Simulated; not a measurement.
## What other settings do to the phonons of BeSi2 (built on the sites of a database entry of CaSi2)

Which inputs matter for the phonons of BeSi2 (built on the sites of a database entry of CaSi2), and which break the run?

Program: an electronic-structure code. Level of theory: DFT PBEsol, scalar-relativistic, plane waves, PAW. Results are calculated unless marked as measured.

The structure was built from a prototype and need not be the compound's stable phase.

## 1. The starting structure

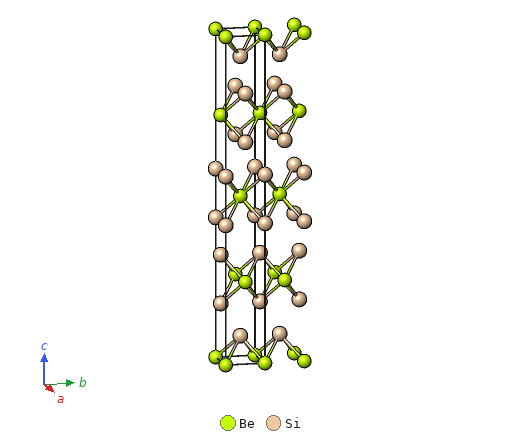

Start, viewed slightly off an axis; beryllium green, silicon light orange. 1×2×1 cells are drawn. This picture shows the conventional cell, with its axes. Some periodic images of atoms are drawn too.

## 2. Modes at Γ

The cell comes from relaxations at this level that are not shown. The zone centre is the only wavevector solved here; it holds the modes that light can see, as far as symmetry allows. No field response is asked, since the mesh shows no gap.

input.yaml

```yaml
crystal:
  lattice:
    - [-1.3071564216, 1.3071564216, 10.8013124412]
    - [1.3071564216, -1.3071564216, 10.8013124412]
    - [1.3071564216, 1.3071564216, -10.8013124412]
  atoms:
    - { symbol: Be, position: [0.75, 0.25, 0.5] }
    - { symbol: Be, position: [0.0, 0.0, 0.0] }
    - { symbol: Si, position: [0.3242578467, 0.8242578467, 0.5] }
    - { symbol: Si, position: [0.5742578467, 0.5742578467, 0.0] }
    - { symbol: Si, position: [0.1757421533, 0.6757421533, 0.5] }
    - { symbol: Si, position: [0.4257421533, 0.4257421533, 0.0] }
kpoints:
  mp_grid: { grid: [16, 16, 16] }
hamiltonian:
  xc: pbesol
scf:
  occupations: { method: methfessel_paxton, width: 0.15 }
output:
  eigenvalues: true
phonons:
  method: dfpt
```

Command:

```sh
dft run input.yaml --threads 8 --pin off --max-ram 14336MiB --backend cpu --events-out ev --progress --plain --runs-dir out
```

Numbers of over 12 decimals in the logs are rounded to 6 here.

Log:

```text
zone centre: on kpoints.mp_grid the ground state, and the responses unless they are solved on pairs of k-points, stand on 621 of the mesh's 4096 k-points, reduced under 4 symmetry operations, with k and −k counted as one. Each operation leaves every solved displacement unchanged or reverses it
Engine: dft, aarch64-unknown-linux-gnu
Pseudopotentials: kind: paw
Pseudopotential: Be, paw, valence charge 2, recommended cutoff 420 eV (normal), Be.paw
Pseudopotential: Si, paw, valence charge 4, recommended cutoff 420 eV (normal), Si.paw
Functional definition: PBEsol
  exchange = pbesol_x
  correlation = pbesol_c
Crystal: 6 atoms, lattice volume = 73.823 Å³
Basis set: ecut = 420 eV, 1473 PW (Γ), exchange–correlation on 160×160×160 points (8 copies of the dense FFT grid, shifted against one another)
Bands: 16, of which v1, the nominal top of the filled ones, is band 10 counted from 1 (9 counted from 0)
Symmetry: 16 space group operations
k-points: 621 of 4096 (irreducible under 4 space group operations, time reversal used)
Non-local potential: Be, projectors of the file, l = 0: 2, l = 1: 2, l = 2: 1
Non-local potential: Si, projectors of the file, l = 0: 2, l = 1: 2, l = 2: 2
PAW form: soft (Blöchl's): semilocal exchange-correlation on the pseudo side does not see the compensation charge
PAW frozen core: Be, regenerated for the run's functional, and the local potential with it (the file was generated under x = pbe(κ = 0.804, μ = 0.219515), c = pbe(β = 0.066725))
PAW frozen core: Si, regenerated for the run's functional, and the local potential with it (the file was generated under x = pbe(κ = 0.804, μ = 0.219515), c = pbe(β = 0.066725))
PAW one-centre angular grid: Be, 110 points (default); XC on 64 Gauss nodes
PAW one-centre angular grid: Si, 110 points (default); XC on 64 Gauss nodes
Initial density: superposition of atomic densities (neutral atoms: chi_scale 0, normalization atom), corrected by the library's trained network
Initial wavefunctions: pseudopotential atomic-orbital guess
Functional: x = pbesol(κ = 0.804, μ = 0.123457), c = pbesol(β = 0.046)
SCF iter   1: F=—  HF=-2664.803322 eV  |F-HF|=—  |Δ(HF+E_count)|=         —  Δρ=2.80e-3  dr2=9.76e-3  ethr=1.77e-3  ⟨swp⟩=6.0  Hψ=144946  notcnv=0  defer=575
automatic band count: the SCF goes on with 22 bands, as 16 were too few: the levels above may hold too much charge
preconditioner: auto → none  [metal: Δε(μ)=0.009 eV  Ē_g=10.773 eV  σ=0.150 eV  W_gap=0.05  n_scr=6 (ndim 8)  ℏωp=19.3 eV  f_vac=0.000  D(μ)=1.97/eV (n_scr^D=6)  sad-step TF]
SCF iter   2: F=—  HF=-2664.801896 eV  |F-HF|=—  |Δ(HF+E_count)|=   1.43e-3  S|Δr|=    0.00e0  Δρ=1.57e-3  dr2=2.33e-3  ethr=4.88e-5  ⟨swp⟩=1.0  Hψ=18726  notcnv=0  defer=578
SCF iter   3: F=—  HF=-2664.801531 eV  |F-HF|=—  |Δ(HF+E_count)|=   3.65e-4  S|Δr|=    0.00e0  Δρ=6.34e-4  dr2=1.50e-3  ethr=1.16e-5  ⟨swp⟩=2.4  Hψ=16795  notcnv=0  defer=578
SCF iter   4: F=—  HF=-2664.801239 eV  |F-HF|=—  |Δ(HF+E_count)|=   2.92e-4  S|Δr|=    0.00e0  Δρ=2.72e-4  dr2=1.59e-4  ethr=7.50e-6  ⟨swp⟩=1.4  Hψ=12115  notcnv=0  defer=578
SCF iter   5: F=—  HF=-2664.801211 eV  |F-HF|=—  |Δ(HF+E_count)|=   2.87e-5  S|Δr|=    0.00e0  Δρ=1.53e-4  dr2=5.14e-5  ethr=7.95e-7  ⟨swp⟩=1.0  Hψ=10669  notcnv=0  defer=578
SCF iter   6: F=—  HF=-2664.801198 eV  |F-HF|=—  |Δ(HF+E_count)|=   1.31e-5  S|Δr|=    0.00e0  Δρ=2.67e-5  dr2=1.84e-6  ethr=2.57e-7  ⟨swp⟩=2.0  Hψ=14105  notcnv=0  defer=578
SCF iter   7: F=—  HF=-2664.801199 eV  |F-HF|=—  |Δ(HF+E_count)|=   1.26e-6  S|Δr|=    0.00e0  Δρ=8.10e-6  dr2=1.56e-7  ethr=9.22e-9  ⟨swp⟩=2.0  Hψ=14420  notcnv=0  defer=578
SCF iter   8: F=—  HF=-2664.801199 eV  |F-HF|=—  |Δ(HF+E_count)|=   3.75e-8  S|Δr|=    0.00e0  Δρ=1.72e-6  dr2=6.36e-9  ethr=7.82e-10  ⟨swp⟩=2.0  Hψ=13175  notcnv=0  defer=578
SCF iter   9: F=—  HF=-2664.801199 eV  |F-HF|=—  |Δ(HF+E_count)|=   1.36e-9  S|Δr|=    0.00e0  Δρ=4.07e-7  dr2=3.52e-10  ethr=3.18e-11  ⟨swp⟩=2.2  Hψ=14012  notcnv=0  defer=578
SCF iter  10: F=-2664.801199 eV  HF=-2664.801199 eV  |F-HF|=0.00e0  |Δ(HF+E_count)|=  8.64e-11  S|Δr|=    0.00e0  Δρ=1.32e-8  dr2=3.19e-13  ethr=1.00e-12  ⟨swp⟩=8.8  Hψ=80119  notcnv=0
SCF 1 converged in 10 iterations: F = -2664.801199 eV  dr2 = 3.19e-13
  greatest PAW one-centre occupation: 0.654 electrons in one spin orbital (limit 2), on the Si atom at site 5 (counted from 0), in its partial waves of l = 0
DFPT response loops at Γ: preconditioner auto → Kerker (q_TF=auto, 2.195 Å⁻¹) (partly filled bands, converged f_vac=0.000); β = 1.00, the filter's whole step (`scf.mixing.beta` (0.50) is not read by the response loops under this deck's `scf.mixing.preconditioner`; to damp them name `kerker` or `kerker_dos`, under which they read `scf.mixing.beta`, and type it under 1.00, their step now; both keys bind the ground state too); Broyden in place of MSR1
SCF converged after 10 iterations
Stability not checked: this state was not tested for a lower state beside it, because cold or Methfessel-Paxton smearing, or corrected tetrahedra, fill the levels in a way that the test cannot read (fill_not_monotonic; see scf.lower_state_search)
Free energy (F): -2664.801199 eV
Harris-Foulkes:  -2664.801199 eV  (|F-HF|=0.00e0)
Internal energy: -2664.801518 eV  (E = F + TS)
E sigma→0 (E₀):  -2664.801278 eV
Entropy (-TS):   0.000319 eV (0.053 meV/atom)
Fermi energy:    10.221472 eV
--- Per-component energies (eV) ---
  E_band       = 89.150726
  E_kinetic    = 208.207694
  E_local      = 6.236544  (includes V_loc(G=0)·N_el)
  E_nonlocal   = 110.533163
  E_hartree    = 5.007130
  E_xc         = -262.411046
  E_vxc        = -234.726420  (∫ρ·V_xc dr)
  E_paw        = -2108.602782  (= ΣΔE_a)
  E_vpaw       = -11.114540  (= ΣTr[D̂ρ^β])
  E_aug_tail   = 0.000023  (compensation charges beyond the density's cutoff)
  E_ewald      = -623.917550
  E_core_change = 0.145305  (= ΣΔE_core)
  E_smearing   = 0.000319  (= −TS)
  E_closure    = 0.000000  (closes the sum)
  Σ components = -2664.801199   (vs F -2664.801199, Δ=0.00e0)
--- Band table (eV; the first three rows and the last of 621) ---
  k-point 0: bands = [... 6 lower, 8.1215, 13.8393, 14.7806, 14.7806, 14.8387, 14.8387, 15.5208, 16.4724, ... 8 higher]
  k-point 1: bands = [... 6 lower, 8.2448, 13.1638, 13.2763, 13.7752, 13.9422, 14.0155, 15.4333, 15.4694, ... 8 higher]
  k-point 2: bands = [... 6 lower, 8.6070, 11.2349, 11.3523, 12.2159, 12.2918, 14.0001, 14.1070, 14.1991, ... 8 higher]
  k-point 620: bands = [... 6 lower, 10.7278, 10.7278, 14.5650, 14.5650, 15.2618, 15.2618, 16.2196, 16.2196, ... 8 higher]
--- Phonons (Γ-DFPT): 5 representative perturbations + reference, on 621 of 4096 k-points (Σ response iterations 14) ---
  k mesh reduced under 4 symmetry operations, with k and −k counted as one. Each operation leaves every solved displacement unchanged or reverses it
  ASR residual: 1.410e-5 → 0.000e0 eV/Å²; symmetrization residual: 1.309e-7 eV/Å²
  ASR residual per site (eV/Å²): 1.41e-5 1.41e-5 4.94e-6 4.94e-6 4.94e-6 4.94e-6
  Γ frequencies (cm⁻¹): 0.00 0.00 0.00 68.22 68.22 97.70 97.70 118.08 118.08 190.28 213.65 213.65 243.20 246.72 246.72 316.20 388.53 397.87
  non-analytic LO–TO correction: not included (Born effective charges unavailable; polar crystals: no LO–TO splitting at Γ)
```

Run time: 4.8 min. Hardware: 8 threads of Arm Neoverse V1, shared host; peak memory 4.1 GiB; 36 min of CPU time.

Numbers from this step:

* volume per atom: 12.30 Å³
* gap on the k-mesh: 0 eV
* sum-rule residual before enforcement: 1.41e-5 eV/Å²
* point group: 4/mmm
* highest optical mode at the zone centre (no LO-TO term): 397.9 cm⁻¹
* lowest optical zone-centre mode: 68.22 cm⁻¹

Patterns of degenerate modes are one choice out of their space. Modes at Γ, with each element's share of the kinetic energy:

| mode | frequency (cm⁻¹) | symmetry | Be % | Si % |
| --- | --- | --- | --- | --- |
| 1 | 0.0 | acoustic | 14 | 86 |
| 2 | 0.0 | acoustic | 14 | 86 |
| 3 | 0.0 | acoustic | 14 | 86 |
| 4 | 68.2 | Eg | 14 | 86 |
| 5 | 68.2 | Eg | 14 | 86 |
| 6 | 97.7 | Eu | 0 | 100 |
| 7 | 97.7 | Eu | 0 | 100 |
| 8 | 118.1 | Eg | 6 | 94 |
| 9 | 118.1 | Eg | 6 | 94 |
| 10 | 190.3 | B2u | 0 | 100 |
| 11 | 213.7 | Eu | 86 | 14 |
| 12 | 213.7 | Eu | 86 | 14 |
| 13 | 243.2 | B1g | 40 | 60 |
| 14 | 246.7 | Eg | 81 | 19 |
| 15 | 246.7 | Eg | 81 | 19 |
| 16 | 316.2 | A1g | 0 | 100 |
| 17 | 388.5 | B1g | 60 | 40 |
| 18 | 397.9 | A2u | 86 | 14 |

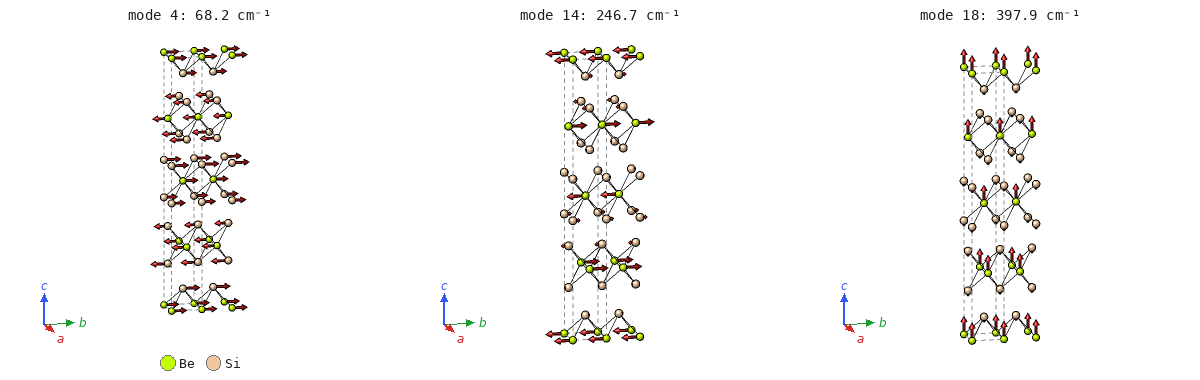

Displacement patterns of modes 4, 14 and 18 at Γ; arrows are exaggerated. 1×2×1 conventional cells are drawn. Some periodic images of atoms are drawn too.

Before it was imposed, the acoustic sum rule was missed by 1.4e-5 eV/Å². Small misses are needed for a sound result but don't prove that mesh and cutoff are converged. The lowest optical mode is real, 68.2 cm⁻¹.

## 3. Test: a smaller cell

The change under test: a smaller cell. A smaller cell should stiffen most modes. Against the base run the input also has a 2×2×2 q mesh and a cap on SCF iterations.

input.yaml, as its differences from that of step 2:

```diff
@@ -2,5 +2,5 @@
   lattice:
-    - [-1.3071564216, 1.3071564216, 10.8013124412]
-    - [1.3071564216, -1.3071564216, 10.8013124412]
-    - [1.3071564216, 1.3071564216, -10.8013124412]
+    - [-1.2417986006, 1.2417986006, 10.2612468191]
+    - [1.2417986006, -1.2417986006, 10.2612468191]
+    - [1.2417986006, 1.2417986006, -10.2612468191]
   atoms:
@@ -18,2 +18,3 @@
   occupations: { method: methfessel_paxton, width: 0.15 }
+  max_iter: 50
 output:
@@ -22 +23,10 @@
   method: dfpt
+  qmesh: [2, 2, 2]
+  temperatures: { t_max: 1000, t_step: 50 }
+  qpath:
+    path:
+      - [[0.0, 0.0, 0.0], [0.0, 0.0, 0.5], [0.25, 0.25, 0.25], [0.0, 0.5, 0.0], [0.0, 0.0, 0.0], [0.5, 0.5, -0.5], [0.25366136, 0.74633864, -0.25366136]]
+      - [[-0.25366136, 0.25366136, 0.25366136], [0.0, 0.0, 0.0]]
+      - [[0.0, 0.0, 0.5], [-0.00732271, 0.00732271, 0.5]]
+      - [[0.5, 0.5, -0.00732271], [0.5, 0.5, -0.5]]
+    npoints: 10
```

Log:

```text
Warning: phonons: the dynamical matrix that this run interpolates holds no multipole term above the dipole-dipole one, and a site of this crystal is no centre of inversion, so its interpolated transverse optical and acoustic branches and sound speeds can stay off near Gamma, and the density of states and the thermodynamics with them. What a run solves at a wave vector of phonons.qpoints, Gamma apart, where the deck admits one, is free of this, and under fd what a larger phonons.supercell samples
Engine: dft, aarch64-unknown-linux-gnu
Pseudopotentials: kind: paw
Pseudopotential: Be, paw, valence charge 2, recommended cutoff 420 eV (normal), Be.paw
Pseudopotential: Si, paw, valence charge 4, recommended cutoff 420 eV (normal), Si.paw
Functional definition: PBEsol
  exchange = pbesol_x
  correlation = pbesol_c
Crystal: 6 atoms, lattice volume = 63.294 Å³
Basis set: ecut = 420 eV, 1227 PW (Γ), exchange–correlation on 144×144×144 points (8 copies of the dense FFT grid, shifted against one another)
Bands: 16, of which v1, the nominal top of the filled ones, is band 10 counted from 1 (9 counted from 0)
Symmetry: 16 space group operations
k-points: 349 of 4096
Non-local potential: Be, projectors of the file, l = 0: 2, l = 1: 2, l = 2: 1
Non-local potential: Si, projectors of the file, l = 0: 2, l = 1: 2, l = 2: 2
PAW form: soft (Blöchl's): semilocal exchange-correlation on the pseudo side does not see the compensation charge
PAW frozen core: Be, regenerated for the run's functional, and the local potential with it (the file was generated under x = pbe(κ = 0.804, μ = 0.219515), c = pbe(β = 0.066725))
PAW frozen core: Si, regenerated for the run's functional, and the local potential with it (the file was generated under x = pbe(κ = 0.804, μ = 0.219515), c = pbe(β = 0.066725))
PAW one-centre angular grid: Be, 110 points (default); XC on 64 Gauss nodes
PAW one-centre angular grid: Si, 110 points (default); XC on 64 Gauss nodes
Initial density: superposition of atomic densities (neutral atoms: chi_scale 0, normalization atom), corrected by the library's trained network
Initial wavefunctions: pseudopotential atomic-orbital guess
Functional: x = pbesol(κ = 0.804, μ = 0.123457), c = pbesol(β = 0.046)
SCF iter   1: F=—  HF=-2664.167879 eV  |F-HF|=—  |Δ(HF+E_count)|=         —  Δρ=3.80e-3  dr2=1.14e-2  ethr=1.77e-3  ⟨swp⟩=6.1  Hψ=81730  notcnv=0  defer=401
automatic band count: the SCF goes on with 22 bands, as 16 were too few: they end inside the smearing window of the response
preconditioner: auto → none  [metal: Δε(μ)=0.012 eV  Ē_g=11.929 eV  σ=0.150 eV  W_gap=0.07  n_scr=6 (ndim 8)  ℏωp=20.9 eV  f_vac=0.000  D(μ)=1.63/eV (n_scr^D=6)  sad-step TF]
SCF iter   2: F=—  HF=-2664.165643 eV  |F-HF|=—  |Δ(HF+E_count)|=   2.24e-3  S|Δr|=    0.00e0  Δρ=2.22e-3  dr2=3.22e-3  ethr=5.69e-5  ⟨swp⟩=1.0  Hψ=10472  notcnv=0  defer=400
SCF iter   3: F=—  HF=-2664.164975 eV  |F-HF|=—  |Δ(HF+E_count)|=   6.68e-4  S|Δr|=    0.00e0  Δρ=7.34e-4  dr2=1.62e-3  ethr=1.61e-5  ⟨swp⟩=2.3  Hψ=9442  notcnv=0  defer=400
SCF iter   4: F=—  HF=-2664.164636 eV  |F-HF|=—  |Δ(HF+E_count)|=   3.39e-4  S|Δr|=    0.00e0  Δρ=2.76e-4  dr2=1.17e-4  ethr=8.08e-6  ⟨swp⟩=1.5  Hψ=6892  notcnv=0  defer=400
SCF iter   5: F=—  HF=-2664.164610 eV  |F-HF|=—  |Δ(HF+E_count)|=   2.66e-5  S|Δr|=    0.00e0  Δρ=1.34e-4  dr2=2.70e-5  ethr=5.86e-7  ⟨swp⟩=1.2  Hψ=6338  notcnv=0  defer=400
SCF iter   6: F=—  HF=-2664.164601 eV  |F-HF|=—  |Δ(HF+E_count)|=   9.09e-6  S|Δr|=    0.00e0  Δρ=2.05e-5  dr2=7.85e-7  ethr=1.35e-7  ⟨swp⟩=2.1  Hψ=8050  notcnv=0  defer=400
SCF iter   7: F=—  HF=-2664.164614 eV  |F-HF|=—  |Δ(HF+E_count)|=   1.32e-5  S|Δr|=    0.00e0  Δρ=6.11e-6  dr2=6.36e-8  ethr=3.92e-9  ⟨swp⟩=2.1  Hψ=8515  notcnv=0  defer=400
SCF iter   8: F=—  HF=-2664.164614 eV  |F-HF|=—  |Δ(HF+E_count)|=   1.61e-8  S|Δr|=    0.00e0  Δρ=1.45e-6  dr2=3.23e-9  ethr=3.18e-10  ⟨swp⟩=1.9  Hψ=7515  notcnv=0  defer=400
SCF iter   9: F=—  HF=-2664.164614 eV  |F-HF|=—  |Δ(HF+E_count)|=  8.19e-10  S|Δr|=    0.00e0  Δρ=1.72e-7  dr2=4.58e-11  ethr=1.61e-11  ⟨swp⟩=2.4  Hψ=8278  notcnv=0  defer=400
SCF iter  10: F=-2664.164614 eV  HF=-2664.164614 eV  |F-HF|=2.27e-12  |Δ(HF+E_count)|=  1.41e-11  S|Δr|=    0.00e0  Δρ=3.43e-9  dr2=1.37e-14  ethr=1.00e-12  ⟨swp⟩=9.7  Hψ=40157  notcnv=0
SCF 1 converged in 10 iterations: F = -2664.164614 eV  dr2 = 1.37e-14
[...]
eigensolver tolerance schedule: the retry pair's looser diagonalisation over-reported the residual by 661313.41 of it (diagonalisation noise at an unbounded share of the residual, at the tolerance the schedule requests for it); recorded, not acted on — ethr = c·dr2/N_el stays at c = 1.0e-1
[...]
SCF 2 converged in 5 iterations: F = -2664.164614 eV  dr2 = 8.94e-12
[...]
phonons: the bands overlap, so this run is a metal and interpolates without the dipole-dipole term. If the crystal is really an insulator or semiconductor, its LO-TO splitting is missing
NSCF: frozen V_eff on 349 k-points
NSCF: frozen V_eff on 621 k-points
DFPT response loops at q = (0, 0, 0) (fractional): preconditioner auto → Kerker (q_TF=auto, 2.252 Å⁻¹) (partly filled bands, converged f_vac=0.000); β = 1.00, the filter's whole step (`scf.mixing.beta` (0.50) is not read by the response loops under this deck's `scf.mixing.preconditioner`; to damp them name `kerker` or `kerker_dos`, under which they read `scf.mixing.beta`, and type it under 1.00, their step now; both keys bind the ground state too); Broyden in place of MSR1
NSCF: frozen V_eff on 2196 k-points
DFPT response loops at q = (0, 0, -0.5) (fractional): mixed as the last ones told, above
```

Elapsed: 7.2 min, on 8 threads; peak memory 4.2 GiB.

The run was cut off at the time limit after its SCF cycle had converged; no result of it is taken.

The program's message: “Warning: rende”

The fault put into the input: a cell 5 % too short on each side.

[end of part 1 of 2]

[Logs are printed without paths, hosts, clocks, repeated set-up lines and the standing remarks that a program may print on its own settings, such as how far it seeks lower states.]

[Hosts, paths, dates, database ids (printed as entryN), source tags and the programs' standing remarks are cut or masked in the printed files.]
